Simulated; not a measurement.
Single-point calculation, with input and output: LaSe$_{2}$

LaSe$_{2}$ (6 atoms in the cell), computed with DFT, r2SCAN+rVV10, plane waves, PAW, no spin polarisation.

The structure was built on a prototype by a generator. The geometry comes from this level: r2scan-rvv10.

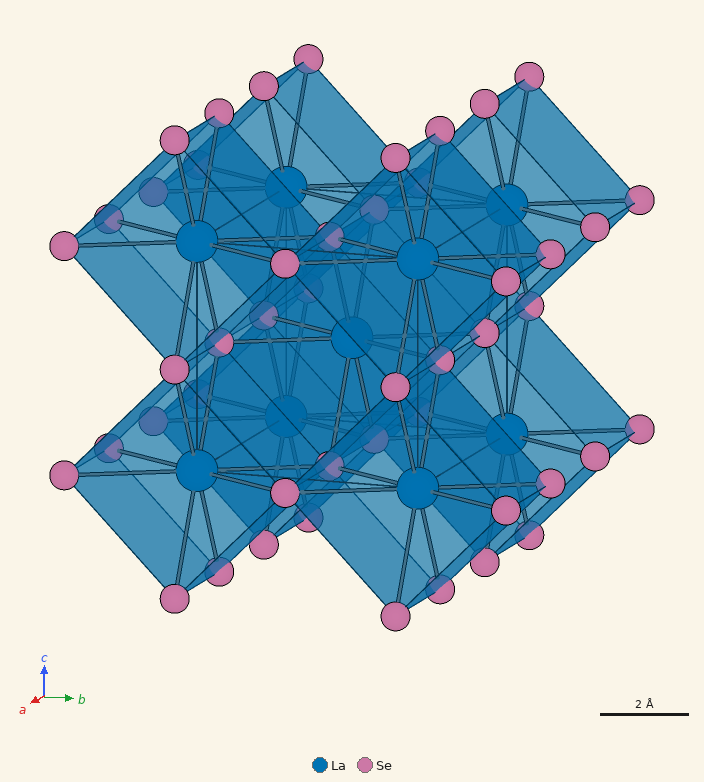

Figure 1. The input geometry (polyhedral view of the cell of the calculation, seen slightly off an axis; polyhedra are completed across the faces of the cell).

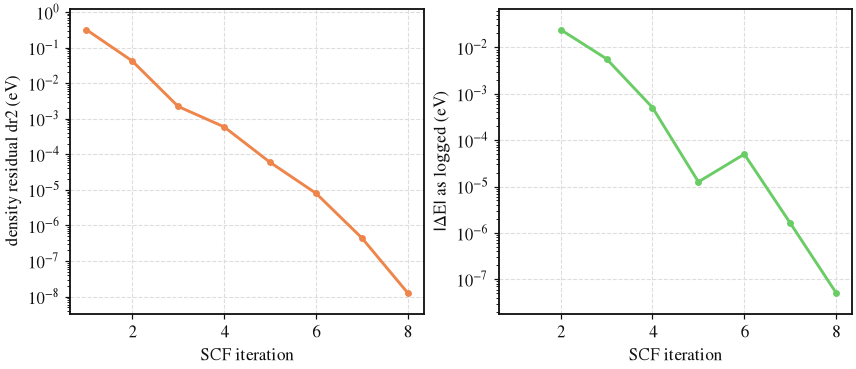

Figure 2. Convergence of the self-consistent field: density residual dr2 and size of the energy change against the SCF iteration. The residual falls at every step.

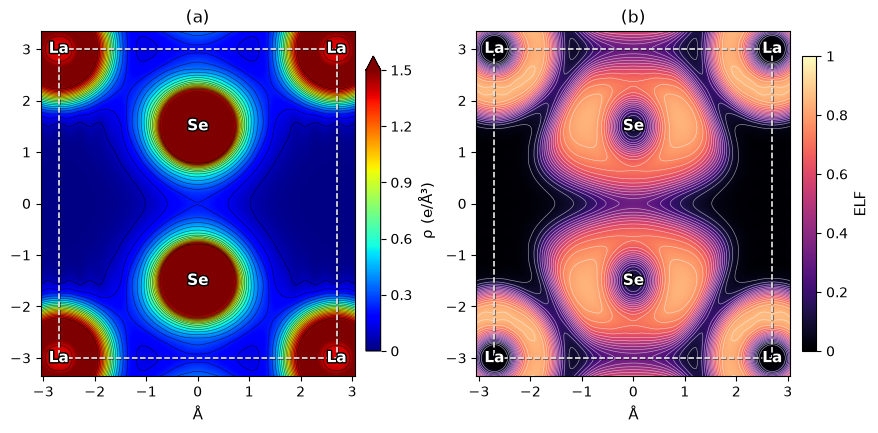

Figure 3. (a) valence electron density; (b) ELF on the (010) plane of the conventional cell. Atoms in the plane: La and Se. La–Se (3.09 Å): the density is about 0.22 e/Å³ at the midpoint; the ELF peaks at about 0.85 in the valence shell of Se, 0.9 Å from its nucleus, and drops to about 0.20 between the two atoms. Away from the nuclei the density in this plane falls to 0.006 e/Å³ at its lowest. The strong features right at La lie inside the PAW spheres (semicore, d or f shells) and say nothing about bonding. Core electrons are frozen (PAW), so the fields are smoothed inside the atomic spheres.

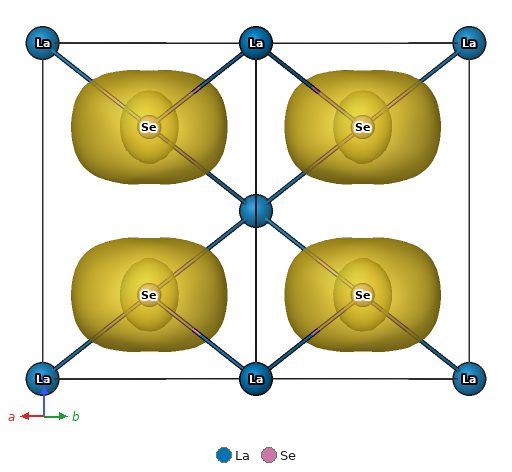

Figure 4. Isosurface of the ELF at 0.65 (yellow), seen along [110]. Core shells and regions of very low density are left out. Sticks mark near contacts. The outline is the cell set on symmetry axes. Profiles from the grid: La–Se (3.09 Å): the ELF peaks at about 0.85 in the valence shell of Se, 0.9 Å from its nucleus, and drops to about 0.20 between the two atoms.

These pictures come from the run below.

Input file
```yaml
crystal:
  lattice:
    - [6.0076312666, 0.0, 0.0]
    - [0.0, 5.3964771876, 0.0]
    - [0.0, 0.0, 5.3974738744]
  atoms:
    - { symbol: La, position: [0.5, 0.5, 0.5] }
    - { symbol: La, position: [0.0, 0.0, 0.0] }
    - { symbol: Se, position: [0.7500380401, 0.0, 0.5] }
    - { symbol: Se, position: [0.2499619599, 1.0, 0.5] }
    - { symbol: Se, position: [0.2500380401, 0.5, 0.0] }
    - { symbol: Se, position: [0.7499619599, 0.5, 0.0] }
kpoints:
  mp_grid: { grid: [6, 6, 6] }
  band_path:
    path:
      - [0.0, 0.0, 0.0]
      - [-1.0, 0.0965551672, 0.0]
      - [0.0, 0.9034448328, 0.0]
      - [0.0, 0.0, -0.9035938728]
      - [-1.0, 0.0, -0.0964061272]
      - [-0.5, 0.5, 0.0]
      - [-0.5, 0.5, -0.5]
      - [-0.5, 0.0, -0.5]
      - [0.0, 0.5, -0.5]
    npoints: 1
hamiltonian:
  xc: r2scan
  dispersion: rvv10
scf:
  occupations: { method: fermi_dirac, width: 0.03 }
  n_extra_bands: 5
output:
  forces: true
  stress: true
  eigenvalues: true
  write_density: true
  write_potential: true
  elf: true
  volumetric_format: npy
```

Launched with:
```bash
dft run input.yaml --threads 2 --pin off --max-ram 2211MiB --backend cpu --events-out ev --progress --plain --runs-dir out
```

Log
```
scf.n_extra_bands = 5 over 43 filled bands (N_el = 86.0): the run solves 48 bands
Engine: dft, x86_64-unknown-linux-gnu
Pseudopotentials: kind: paw
Pseudopotential: La, paw, valence charge 11, recommended cutoff 500 eV (meta_gga), La.paw
Pseudopotential: Se, paw, valence charge 16, recommended cutoff 500 eV (meta_gga), Se.paw
Functional definition: r2SCAN+rVV10
  parameter k0 = 0.174
  parameter k1 = 0.065
  parameter a1 = 4.9479
  exchange = r2scan_x(k0 = k0, k1 = k1, a1 = a1)
  correlation = r2scan_c + rvv10(11.95, 0.0093)
Crystal: 6 atoms, lattice volume = 174.986 Å³
Basis set: ecut = 500 eV, 4401 PW (Γ), exchange–correlation on 200×180×180 points (64 copies of the dense FFT grid, shifted against one another)
Bands: 48, of which v1, the nominal top of the filled ones, is band 43 counted from 1 (42 counted from 0)
Symmetry: 16 space group operations
Space group: Immm (ITA 71), of the structure as read, at distance tolerance 5.6e-5 Å
k-points: 64 of 216
Non-local potential: La, projectors of the file, l = 0: 3, l = 1: 2, l = 2: 2, l = 3: 3
Non-local potential: Se, projectors of the file, l = 0: 2, l = 1: 2, l = 2: 3, l = 3: 1
PAW form: soft (Blöchl's): semilocal exchange-correlation on the pseudo side does not see the compensation charge
rVV10 density: all electrons in the spheres
PAW frozen core: La, regenerated for the run's functional (the file was generated under x = pbe(κ = 0.804, μ = 0.2195149727645171), c = pbe(β = 0.06672455060314922))
PAW frozen core: Se, regenerated for the run's functional (the file was generated under x = pbe(κ = 0.804, μ = 0.2195149727645171), c = pbe(β = 0.06672455060314922))
PAW one-centre angular grid: La, 974 points (default); XC on 160 Gauss nodes
PAW one-centre angular grid: Se, 590 points (default); XC on 160 Gauss nodes
Initial density: superposition of atomic densities (neutral atoms: chi_scale 0, normalization atom), corrected by the library's trained network
Initial wavefunctions: pseudopotential atomic-orbital guess
Functional: x = r2scan, c = r2scan + rvv10(b = 11.95, C = 0.0093); τ floored in thin density (d = 2e-4 eV/Å³)
SCF iter   1: F=—  HF=-34443.543797 eV  |F-HF|=—  |Δ(HF+E_count)|=         —  Δρ=9.16e-3  dr2=3.21e-1  dr2_τ=2.10e-2  ethr=1.77e-3  ⟨swp⟩=7.8  Hψ=11680  notcnv=0
preconditioner: auto → Resta (q_TF=auto, 2.424 Å⁻¹)  ε∞=3.7  [insulator: Δε(μ)=1.062 eV  Ē_g=10.975 eV  σ=0.030 eV  W_gap=1.00  n_scr=40 (ndim 8)  ℏωp=18.2 eV  f_vac=0.083  D(μ)=0.00/eV (n_scr^D=0)  ε∞_Penn≈3.7]
SCF iter   2: F=—  HF=-34443.568024 eV  |F-HF|=—  |Δ(HF+E_count)|=   2.42e-2  Δρ=3.34e-3  dr2=4.22e-2  dr2_τ=2.66e-3  ethr=3.73e-4  ⟨swp⟩=5.3  Hψ=6163  notcnv=0  defer=28
SCF iter   3: F=—  HF=-34443.562356 eV  |F-HF|=—  |Δ(HF+E_count)|=   5.67e-3  Δρ=1.05e-3  dr2=2.22e-3  dr2_τ=1.11e-4  ethr=4.91e-5  ⟨swp⟩=5.3  Hψ=5666  notcnv=0  defer=33
SCF iter   4: F=—  HF=-34443.562861 eV  |F-HF|=—  |Δ(HF+E_count)|=   5.05e-4  Δρ=4.98e-4  dr2=5.93e-4  dr2_τ=1.26e-5  ethr=2.58e-6  ⟨swp⟩=3.5  Hψ=6362  notcnv=0  defer=25
SCF iter   5: F=—  HF=-34443.562874 eV  |F-HF|=—  |Δ(HF+E_count)|=   1.26e-5  Δρ=1.27e-4  dr2=5.99e-5  dr2_τ=1.07e-6  ethr=6.90e-7  ⟨swp⟩=2.2  Hψ=4751  notcnv=0  defer=25
SCF iter   6: F=—  HF=-34443.562824 eV  |F-HF|=—  |Δ(HF+E_count)|=   4.98e-5  Δρ=4.58e-5  dr2=8.08e-6  dr2_τ=1.98e-7  ethr=6.97e-8  ⟨swp⟩=2.0  Hψ=4713  notcnv=0  defer=25
SCF iter   7: F=—  HF=-34443.562822 eV  |F-HF|=—  |Δ(HF+E_count)|=   1.63e-6  Δρ=1.11e-5  dr2=4.47e-7  dr2_τ=1.47e-9  ethr=9.40e-9  ⟨swp⟩=2.1  Hψ=4130  notcnv=0  defer=25
SCF iter   8: F=-34443.562822 eV  HF=-34443.562822 eV  |F-HF|=6.88e-9  |Δ(HF+E_count)|=   5.07e-8  Δρ=2.26e-6  dr2=1.27e-8  dr2_τ=8.93e-11  ethr=1.16e-10  ⟨swp⟩=14.3  Hψ=22996  notcnv=0
SCF 1 converged in 8 iterations: F = -34443.562822 eV  dr2 = 1.27e-8
  Residual-converged pass: ⟨swp⟩=1.0  Hψ=3328  notcnv=0  max |occ|·‖R‖ = 7.1e-9 eV (tolerance 1.0e-8 eV)  dr2=1.27e-8  dr2_τ=8.93e-11  dr2_onsite=2.28e-9  max |Δocc| = 1.6e-12
  greatest PAW one-centre occupation: 1.000 electrons in one spin orbital (limit 2), on the Se atom at site 5 (counted from 0), in its partial waves of l = 2
NSCF: frozen V_eff on 9 k-points
SCF converged after 8 iterations
Free energy (F): -34443.562822 eV
Harris-Foulkes:  -34443.562822 eV  (|F-HF|=6.88e-9)
Internal energy: -34443.562822 eV  (E = F + TS)
E sigma→0 (E₀):  -34443.562822 eV
Fermi energy:    9.055510 eV
--- Per-component energies (eV) ---
  E_band       = -1653.258875
  E_kinetic    = 857.602949
  E_local      = -11092.506951  (includes V_loc(G=0)·N_el)
  E_nonlocal   = -2191.948777
  E_hartree    = 5389.964717
  E_xc         = -649.666686
  E_vxc        = -743.700410  (∫ρ·V_xc dr)
  E_paw        = -18576.490282  (= ΣΔE_a)
  E_vpaw       = 700.545291  (= ΣTr[D̂ρ^β])
  E_aug_tail   = -0.000835  (compensation charges beyond the density's cutoff)
  E_vtau       = 36.817157  (kinetic-family band-sum trace: ∫τ·v_τ [+ j·A + Jᵃ·Aᵃ] dr)
  E_ewald      = -8173.594902
  E_core_change = -6.922056  (= ΣΔE_core)
  E_smearing   = -0.000000  (= −TS)
  E_closure    = -0.000000  (closes the sum)
  Σ components = -34443.562822   (vs F -34443.562822, Δ=0.00e0)
--- Forces (eV/Å), atoms counted from 1 ---
  atom   1  La    -0.00000000     0.00000000     0.00000000
  atom   2  La    -0.00000000     0.00000000     0.00000000
  atom   3  Se    -0.00064317     0.00000000     0.00000000
  atom   4  Se     0.00064317    -0.00000000    -0.00000000
  atom   5  Se    -0.00064317     0.00000000     0.00000000
  atom   6  Se     0.00064317    -0.00000000    -0.00000000
  max |Σ_I F_I| component: 3.47e-18 eV/Å
--- Stress (GPa, compression-positive) ---
       -1.108998      -0.000000       0.000000
       -0.000000       0.267683       0.000000
        0.000000       0.000000       0.261802
  P = ⅓ Tr σ = -0.1932 GPa (-1.932 kbar)
--- Band table (eV; the first three rows and the last of 64) ---
  k-point 0: bands = ["-39.1614", "-39.1610", "-39.1469", "-39.1465", "-39.1196", "-39.1196", "-39.1194", "-39.1194", "-39.1157", "-39.1157", "-39.1156", "-39.1156", "-39.0017", "-39.0013", "-39.0013", "-39.0010", "-38.9980", "-38.9977", "-38.9970", "-38.9967", "-24.7869", "-24.7699", "-8.3618", "-8.1713", "-8.1713", "-8.0650", "-8.0649", "-8.0514", "-5.0488", "-4.5878", "-2.8664", "-2.7824", "3.5047", "3.9076", "5.4281", "5.4282", "5.7802", "5.7808", "7.2615", "7.2618", "7.5575", "7.5588", "10.2922", "10.3364", "10.5148", "11.0229", "11.0912", "11.2966"]
  k-point 1: bands = ["-39.1614", "-39.1611", "-39.1468", "-39.1465", "-39.1196", "-39.1196", "-39.1194", "-39.1194", "-39.1157", "-39.1157", "-39.1156", "-39.1156", "-39.0017", "-39.0014", "-39.0013", "-39.0010", "-38.9979", "-38.9976", "-38.9971", "-38.9968", "-24.7853", "-24.7706", "-8.3329", "-8.2270", "-8.1634", "-8.1419", "-8.0713", "-8.0625", "-4.8974", "-4.4963", "-2.9056", "-2.8409", "3.6121", "3.9562", "5.5316", "5.5921", "5.7280", "5.8100", "6.8462", "7.0103", "7.3453", "7.6839", "10.3646", "10.4720", "10.6205", "11.0824", "11.1495", "11.3702"]
  k-point 2: bands = ["-39.1613", "-39.1611", "-39.1468", "-39.1466", "-39.1196", "-39.1195", "-39.1195", "-39.1195", "-39.1157", "-39.1157", "-39.1157", "-39.1156", "-39.0016", "-39.0014", "-39.0012", "-39.0011", "-38.9978", "-38.9974", "-38.9972", "-38.9969", "-24.7813", "-24.7728", "-8.3274", "-8.2846", "-8.2589", "-8.1424", "-8.1009", "-8.0892", "-4.5800", "-4.3439", "-2.9826", "-2.9541", "3.8908", "4.0647", "5.2881", "5.8320", "5.9202", "6.0276", "6.5044", "6.5450", "6.8488", "7.8198", "10.3570", "10.4049", "10.7943", "10.8281", "11.1229", "11.4141"]
  k-point 63: bands = ["-39.1540", "-39.1540", "-39.1539", "-39.1539", "-39.1178", "-39.1178", "-39.1176", "-39.1176", "-39.1176", "-39.1176", "-39.1174", "-39.1174", "-39.0013", "-39.0013", "-39.0013", "-39.0013", "-38.9973", "-38.9973", "-38.9973", "-38.9973", "-24.7748", "-24.7748", "-8.3368", "-8.3368", "-8.3367", "-8.3367", "-8.1339", "-8.1339", "-3.6199", "-3.6199", "-3.6182", "-3.6182", "5.2200", "5.2200", "5.2867", "5.2867", "6.7102", "6.7102", "6.9204", "6.9204", "6.9238", "6.9238", "7.7069", "7.7069", "11.2849", "11.2849", "11.4127", "11.4127"]
```

File rho_z.tsv
```
# z_ang	rho[e/angstrom^3]
# format = dft-planar-average/11
# lattice	6.007631267	0.000000000	0.000000000
# lattice	0.000000000	5.396477188	0.000000000
# lattice	0.000000000	0.000000000	5.397473874
# sites	6
# site	57	3.003815633	2.698238594	2.698736937
# site	57	0.000000000	0.000000000	0.000000000
# site	34	4.505951981	0.000000000	2.698736937
# site	34	1.501679286	5.396477188	2.698736937
# site	34	1.502136348	2.698238594	0.000000000
# site	34	4.505494919	2.698238594	0.000000000
0.000000	1.393416e0
0.119944	1.273225e0
0.239888	9.941647e-1
0.359832	7.076324e-1
0.479775	4.979089e-1
0.599719	3.641912e-1
0.719663	2.772657e-1
0.839607	2.159858e-1
0.959551	1.698086e-1
1.079495	1.361636e-1
1.199439	1.155591e-1
1.319383	1.069461e-1
1.439326	1.098158e-1
1.559270	1.242753e-1
1.679214	1.513626e-1
1.799158	1.913352e-1
1.919102	2.442789e-1
2.039046	3.165069e-1
2.158990	4.233650e-1
2.278933	5.918241e-1
2.398877	8.441234e-1
2.518821	1.143716e0
2.638765	1.361843e0
2.758709	1.361843e0
2.878653	1.143716e0
2.998597	8.441234e-1
3.118540	5.918241e-1
3.238484	4.233650e-1
3.358428	3.165069e-1
3.478372	2.442789e-1
3.598316	1.913352e-1
3.718260	1.513626e-1
3.838204	1.242753e-1
3.958148	1.098158e-1
4.078091	1.069461e-1
4.198035	1.155591e-1
4.317979	1.361636e-1
4.437923	1.698086e-1
4.557867	2.159858e-1
4.677811	2.772657e-1
4.797755	3.641912e-1
4.917698	4.979089e-1
5.037642	7.076324e-1
5.157586	9.941647e-1
5.277530	1.273225e0
```

File v_z.tsv
```
# z_ang	v_es[eV]	v_tot[eV]
# format = dft-planar-average/11
# xc	r2scan
# density_cutoff_ev	2500
# datasets	La=:simpson_from_first_knot:soft:shift=0	Se=:simpson_from_first_knot:soft:shift=0
# lattice	6.007631267	0.000000000	0.000000000
# lattice	0.000000000	5.396477188	0.000000000
# lattice	0.000000000	0.000000000	5.397473874
# sites	6
# site	57	3.003815633	2.698238594	2.698736937
# site	57	0.000000000	0.000000000	0.000000000
# site	34	4.505951981	0.000000000	2.698736937
# site	34	1.501679286	5.396477188	2.698736937
# site	34	1.502136348	2.698238594	0.000000000
# site	34	4.505494919	2.698238594	0.000000000
0.000000	2.086383e0	-9.846321e0
0.119944	2.124710e0	-9.747041e0
0.239888	2.288358e0	-9.397909e0
0.359832	2.676974e0	-8.663047e0
0.479775	3.384675e0	-7.522164e0
0.599719	4.479898e0	-5.919231e0
0.719663	5.946673e0	-3.822712e0
0.839607	7.577630e0	-1.494165e0
0.959551	8.998504e0	5.610691e-1
1.079495	9.940325e0	2.010944e0
1.199439	1.046084e1	2.825078e0
1.319383	1.067205e1	3.137298e0
1.439326	1.060223e1	3.035343e0
1.559270	1.024368e1	2.490748e0
1.679214	9.531697e0	1.369181e0
1.799158	8.338594e0	-4.032976e-1
1.919102	6.762793e0	-2.657355e0
2.039046	5.174690e0	-4.924841e0
2.158990	3.881356e0	-6.785159e0
2.278933	2.985936e0	-8.143515e0
2.398877	2.448147e0	-9.082898e0
2.518821	2.184972e0	-9.612691e0
2.638765	2.095041e0	-9.821814e0
2.758709	2.095041e0	-9.821814e0
2.878653	2.184972e0	-9.612691e0
2.998597	2.448147e0	-9.082898e0
3.118540	2.985936e0	-8.143515e0
3.238484	3.881356e0	-6.785159e0
3.358428	5.174690e0	-4.924841e0
3.478372	6.762793e0	-2.657355e0
3.598316	8.338594e0	-4.032976e-1
3.718260	9.531697e0	1.369181e0
3.838204	1.024368e1	2.490748e0
3.958148	1.060223e1	3.035343e0
4.078091	1.067205e1	3.137298e0
4.198035	1.046084e1	2.825078e0
4.317979	9.940325e0	2.010944e0
4.437923	8.998504e0	5.610691e-1
4.557867	7.577630e0	-1.494165e0
4.677811	5.946673e0	-3.822712e0
4.797755	4.479898e0	-5.919231e0
4.917698	3.384675e0	-7.522164e0
5.037642	2.676974e0	-8.663047e0
5.157586	2.288358e0	-9.397909e0
5.277530	2.124710e0	-9.747041e0
```

Results in brief

```tsv
quantity	value
outcome	converged
space group (tolerance 0.01 Å)	I4/mmm (139)
electrons treated	86
free energy	−34443.5628 eV
Fermi energy	9.056 eV
band gap	none (metallic)
pressure	−0.19 GPa
largest force (length of the vector)	0.001 eV/Å
hardware	2 threads of Intel Xeon (Sapphire Rapids), 32 GiB of memory available, shared host
wall time	41 s (CPU time 80 s)
peak memory	1.2 GiB
```
